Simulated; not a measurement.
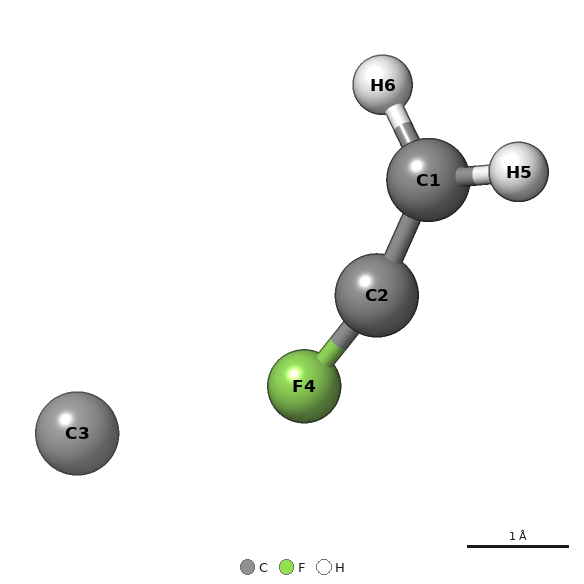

State: charge +1, singlet. The computed structure is the end point of a PBE-D4/def2-SVP optimisation. No frequency run is at hand to confirm it as a minimum.

**What is the geometry at C1?**

C1 has 3 neighbours (C2 at 1.29, H5 at 1.11, H6 at 1.12 Å); the arrangement is trigonal planar.

Time and hardware: the run behind this (6 atoms in its input) needed 27 s of wall time on 2 threads of Arm Neoverse V1. The host was shared, and the program was a development build.
